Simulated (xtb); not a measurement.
# GFN1-xTB run of [HO2]− (hydroperoxide(1-))

We compute a structure relaxation of [HO2]− (hydroperoxide(1-)). 

The calculation is run with xtb 6.7.1 later snapshot.

5 further runs of the same task are left out: 5 set aside as unsound or not needed.

**1. The system as given**

The species is [HO2]− (3 atoms), meant as a singlet with charge -1. As SMILES, `[O-]O`. All atoms were displaced at random from a relaxed shape. The run starts from this shape.

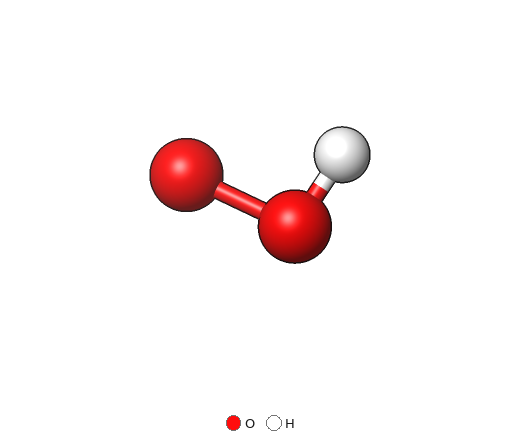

Viewed from a chosen angle; oxygen red, hydrogen white.

**2. A geometry optimisation at GFN1-xTB**

input.xyz reads:

```xyz
3
start
O     -0.236390     0.888020    -0.110850
O     -0.164010    -0.404530    -0.215590
H      0.556460    -0.531260     0.316860
```

Run with:

```sh
xtb input.xyz --gfn 1 --chrg -1 --opt extreme -P 1 | tee out.txt
```

What it wrote:

```text
* xtb version 6.7.1
   ID    Z sym.   atoms
    1    8 O      1, 2
    2    1 H      3

           -------------------------------------------------
          |                Calculation Setup                |
           -------------------------------------------------

          program call               : xtb input.xyz --gfn 1 --chrg -1 --opt extreme -P 1
          coordinate file            : input.xyz
          omp threads                :                     1

           -------------------------------------------------
          |                 G F N 1 - x T B                 |
           -------------------------------------------------

      * Hamiltonian:
        H0-scaling (s, p, d)           1.850000    2.250000    2.000000
        zeta-weighting                 0.000000
      * Dispersion:
        s8                             2.400000
        a1                             0.630000
        a2                             5.000000
        s9                             0.000000
      * Repulsion:
        kExp                           1.500000
        rExp                           1.000000
      * Coulomb:
        alpha                          2.000000
        third order                    atomic
        anisotropic                    false
      * Halogen bond correction:
        rad-scale                      1.300000
        damping                        0.440000

          ...................................................
          :                      SETUP                      :
          :.................................................:
          :  # basis functions                  10          :
          :  # atomic orbitals                  10          :
          :  # shells                            6          :
          :  # electrons                        14          :
          :  # halogen bonds                     0          :
          :  max. iterations                   250          :
          :  Hamiltonian                  GFN1-xTB          :
          :  restarted?                      false          :
          :  GBSA solvation                  false          :
          :  PC potential                    false          :
          :  electronic temp.          300.0000000     K    :
          :  accuracy                    1.0000000          :
          :  -> integral cutoff          0.2500000E+02      :
          :  -> integral neglect         0.1000000E-07      :
          :  -> SCF convergence          0.1000000E-05 Eh   :
          :  -> wf. convergence          0.2000000E-04 e    :
          :  Broyden damping             0.4000000          :
          :  net charge                         -1          :
          :  unpaired electrons                  0          :
          ...................................................

 iter      E             dE          RMSdq      gap      omega  full diag
   1     -9.9806061 -0.998061E+01  0.615E+00    6.91       0.0  T
   2     -9.9918948 -0.112887E-01  0.356E+00    5.94       1.0  T
   3     -9.9924306 -0.535786E-03  0.574E-01    5.13       1.0  T
[... 4 lines of this table left out ...]
   8     -9.9926646 -0.364153E-12  0.752E-09    5.33  100000.0  T

   *** convergence criteria satisfied after 8 iterations ***

         #    Occupation            Energy/Eh            Energy/eV
      -------------------------------------------------------------
         1        2.0000           -0.4855661             -13.2129
         2        2.0000           -0.3719141             -10.1203
         3        2.0000           -0.2946894              -8.0189
[... 6 lines of this table left out ...]
        10                          0.8196657              22.3042
      -------------------------------------------------------------
                  HL-Gap            0.1959530 Eh            5.3322 eV
             Fermi-level            0.0807121 Eh            2.1963 eV

 SCC (total)                   0 d,  0 h,  0 min,  0.001 sec
 SCC setup                      ...        0 min,  0.000 sec (  4.612%)
 Dispersion                     ...        0 min,  0.000 sec (  2.084%)
 classical contributions        ...        0 min,  0.000 sec (  0.449%)
 integral evaluation            ...        0 min,  0.000 sec ( 14.743%)
 iterations                     ...        0 min,  0.001 sec ( 51.202%)
 molecular gradient             ...        0 min,  0.000 sec ( 17.401%)
 printout                       ...        0 min,  0.000 sec (  8.436%)

         :::::::::::::::::::::::::::::::::::::::::::::::::::::
         ::                     SUMMARY                     ::
         :::::::::::::::::::::::::::::::::::::::::::::::::::::
         :: total energy              -9.957392989864 Eh    ::
         :: gradient norm              0.307869670741 Eh/a0 ::
         :: HOMO-LUMO gap              5.332152565690 eV    ::
         ::.................................................::
         :: SCC energy                -9.992664601829 Eh    ::
         :: -> electrostatic           0.295884248567 Eh    ::
         :: repulsion energy           0.035469797428 Eh    ::
         :: dispersion energy         -0.000198185463 Eh    ::
         :: halogen bond corr.         0.000000000000 Eh    ::
         :: add. restraining           0.000000000000 Eh    ::
         :: total charge              -1.000000000000 e     ::
         :::::::::::::::::::::::::::::::::::::::::::::::::::::

[... 19 lines left out ...]
          :   energy convergence         0.5000000E-07 Eh   :
          :   grad. convergence          0.5000000E-04 Eh/α :
[... 25 lines left out ...]
 * total energy  :    -9.9573930 Eh     change       -0.3552714E-14 Eh
[... 18 lines left out ...]
 * total energy  :    -9.9937277 Eh     change       -0.3633474E-01 Eh
[... 17 lines left out ...]
 * total energy  :    -9.9954254 Eh     change       -0.1697637E-02 Eh
[... 17 lines left out ...]
 * total energy  :    -9.9956994 Eh     change       -0.2740697E-03 Eh
[... 16 lines left out ...]
 * total energy  :    -9.9957052 Eh     change       -0.5804166E-05 Eh
[... 16 lines left out ...]
 * total energy  :    -9.9957055 Eh     change       -0.2915194E-06 Eh
[... 16 lines left out ...]
 * total energy  :    -9.9957056 Eh     change       -0.3109603E-07 Eh
[... 14 lines left out ...]
 * total energy  :    -9.9957056 Eh     change       -0.5629527E-08 Eh
[... 4 lines left out ...]
   *** GEOMETRY OPTIMIZATION CONVERGED AFTER 8 ITERATIONS ***
[... 2 lines left out ...]
 total energy gain   :        -0.0383126 Eh      -24.0415 kcal/mol
[... 15 lines left out ...]
 final structure:
[... 21 lines left out ...]
          |                Final Singlepoint                |
[... 2 lines left out ...]
          ...................................................
          :                      SETUP                      :
          :.................................................:
          :  # basis functions                  10          :
          :  # atomic orbitals                  10          :
          :  # shells                            6          :
          :  # electrons                        14          :
          :  # halogen bonds                     0          :
          :  max. iterations                   250          :
          :  Hamiltonian                  GFN1-xTB          :
          :  restarted?                      false          :
          :  GBSA solvation                  false          :
          :  PC potential                    false          :
          :  electronic temp.          300.0000000     K    :
          :  accuracy                    1.0000000          :
          :  -> integral cutoff          0.2500000E+02      :
          :  -> integral neglect         0.1000000E-07      :
          :  -> SCF convergence          0.1000000E-05 Eh   :
          :  -> wf. convergence          0.2000000E-04 e    :
          :  Broyden damping             0.4000000          :
          :  net charge                         -1          :
          :  unpaired electrons                  0          :
          ...................................................

 iter      E             dE          RMSdq      gap      omega  full diag
   1    -10.0133656 -0.100134E+02  0.425E-06    5.85       0.0  T
   2    -10.0133656  0.177636E-14  0.255E-06    5.85   22643.8  T
   3    -10.0133656 -0.532907E-14  0.951E-08    5.85  100000.0  T

   *** convergence criteria satisfied after 3 iterations ***

         #    Occupation            Energy/Eh            Energy/eV
      -------------------------------------------------------------
         1        2.0000           -0.4776048             -12.9963
         2        2.0000           -0.3720851             -10.1250
         3        2.0000           -0.2980051              -8.1091
[... 6 lines of this table left out ...]
        10                          0.6331561              17.2291
      -------------------------------------------------------------
                  HL-Gap            0.2151201 Eh            5.8537 eV
             Fermi-level            0.0304859 Eh            0.8296 eV

 SCC (total)                   0 d,  0 h,  0 min,  0.001 sec
 SCC setup                      ...        0 min,  0.000 sec (  5.892%)
 Dispersion                     ...        0 min,  0.000 sec (  1.620%)
 classical contributions        ...        0 min,  0.000 sec (  0.646%)
 integral evaluation            ...        0 min,  0.000 sec ( 29.863%)
 iterations                     ...        0 min,  0.000 sec ( 16.918%)
 molecular gradient             ...        0 min,  0.000 sec ( 37.176%)
 printout                       ...        0 min,  0.000 sec (  5.998%)

         :::::::::::::::::::::::::::::::::::::::::::::::::::::
         ::                     SUMMARY                     ::
         :::::::::::::::::::::::::::::::::::::::::::::::::::::
         :: total energy              -9.995705570650 Eh    ::
         :: gradient norm              0.000023267499 Eh/a0 ::
         :: HOMO-LUMO gap              5.853716018218 eV    ::
         ::.................................................::
         :: SCC energy               -10.013365624451 Eh    ::
         :: -> electrostatic           0.284043431204 Eh    ::
         :: repulsion energy           0.017859010758 Eh    ::
         :: dispersion energy         -0.000198956958 Eh    ::
         :: halogen bond corr.         0.000000000000 Eh    ::
         :: add. restraining           0.000000000000 Eh    ::
         :: total charge              -1.000000000000 e     ::
         :::::::::::::::::::::::::::::::::::::::::::::::::::::

           -------------------------------------------------
          |                Property Printout                |
           -------------------------------------------------

    * Orbital Energies and Occupations

         #    Occupation            Energy/Eh            Energy/eV
      -------------------------------------------------------------
         1        2.0000           -0.4776048             -12.9963
         2        2.0000           -0.3720851             -10.1250
         3        2.0000           -0.2980051              -8.1091
[... 6 lines of this table left out ...]
        10                          0.6331561              17.2291
      -------------------------------------------------------------
                  HL-Gap            0.2151201 Eh            5.8537 eV
             Fermi-level            0.0304859 Eh            0.8296 eV

  Mulliken/CM5 charges         n(s)   n(p)   n(d)
     1     -0.74559 -0.76140   1.862  4.884  0.000
     2     -0.50185 -0.66519   1.734  4.768  0.000
     3      0.24743  0.42658   0.753  0.000  0.000

Wiberg/Mayer (AO) data.
largest (>0.10) Wiberg bond orders for each atom

 ---------------------------------------------------------------------------
     #   Z sym  total        # sym  WBO       # sym  WBO       # sym  WBO
 ---------------------------------------------------------------------------
     1   8      0.986 --     2      0.947
     2   8      1.890 --     1      0.947     3      0.943
     3   1      0.982 --     2      0.943
 ---------------------------------------------------------------------------

Topologies differ in total number of bonds
Writing topology from bond orders to xtbtopo.mol

 dipole moment from electron density (au)
     X       Y       Z
   1.1374  -1.5135   0.7553  total (Debye):    5.181

           -------------------------------------------------
          |                Geometry Summary                 |
           -------------------------------------------------

      molecular mass/u    :       33.0067506
   center of mass at/Å    :       -0.1988932       0.2529590      -0.1608394
  moments of inertia/u·Å² :        0.8483803E+00   0.1856339E+02   0.1941177E+02
rotational constants/cm⁻¹ :        0.1987037E+02   0.9081116E+00   0.8684231E+00

 * 1 selected distances

     #   Z          #   Z                                           value/Å
     2   8          3   1                                         0.9691976 (max)

 * 1 distinct bonds (by element types)

   Z      Z             #   av. dist./Å        max./Å        min./Å
   1 H    8 O           1     0.9691976     0.9691976     0.9691976

optimized geometry written to: xtbopt.xyz

           -------------------------------------------------
          | TOTAL ENERGY               -9.995705570650 Eh   |
          | GRADIENT NORM               0.000023267499 Eh/α |
          | HOMO-LUMO GAP               5.853716018218 eV   |
           -------------------------------------------------

------------------------------------------------------------------------
------------------------------------------------------------------------
 total:
 * wall-time:     0 d,  0 h,  0 min,  0.012 sec
 *  cpu-time:     0 d,  0 h,  0 min,  0.012 sec
 * ratio c/w:     1.000 speedup
 SCF:
 * wall-time:     0 d,  0 h,  0 min,  0.001 sec
 *  cpu-time:     0 d,  0 h,  0 min,  0.001 sec
 * ratio c/w:     0.999 speedup
 ANC optimizer:
 * wall-time:     0 d,  0 h,  0 min,  0.007 sec
 *  cpu-time:     0 d,  0 h,  0 min,  0.007 sec
 * ratio c/w:     1.000 speedup
```

Standard error:

```text
normal termination of xtb
```

It also wrote xtbopt.xyz:

```text
3
 energy: -9.995705570650 gnorm: 0.000023267499 xtb: 6.7.1
O           -0.28181532519242        1.02015855947813       -0.12907159875498
O           -0.16658096407354       -0.46000626280913       -0.22440477519692
H            0.60445628926596       -0.60792229666900        0.34389637395190
```

Run time: 0.026 s. Hardware: 1 thread of Arm Neoverse V1, shared host.

Step by step:

```
step  energy from the first frame kept (eV)
   0                                 0.0000
   1                                -0.9887
   2                                -1.0349
   3                                -1.0424
   4                                -1.0425
   5                                -1.0425
   6                                -1.0425
   7                                -1.0425
```

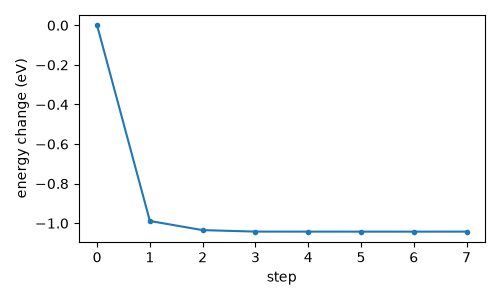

Energy along the run.

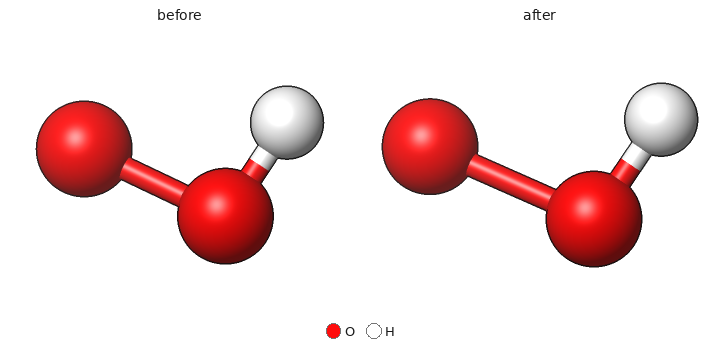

Before and after, at one scale.

After the run. Bond lengths: O1–O2 1.488 Å, O2–H3 0.969 Å. Angles: O1–O2–H3 100.1°.

**3. What came out**

At GFN1-xTB:

| quantity | value |
| --- | --- |
| total energy at the end | -9.99571 Eh |
| HOMO energy | -2.10 eV |
| LUMO energy | 3.76 eV |
| HOMO–LUMO gap | 5.85 eV |
| dispersion energy | -0.52 kJ/mol |

**Reading.** At the final geometry: Bond lengths: O1–O2 1.488 Å, O2–H3 0.969 Å. Angles: O1–O2–H3 100.1°. The optimisation took 8 steps and changed the energy by -1.043 eV. Mulliken charges run from -0.75 on O1 to +0.25 on H3.
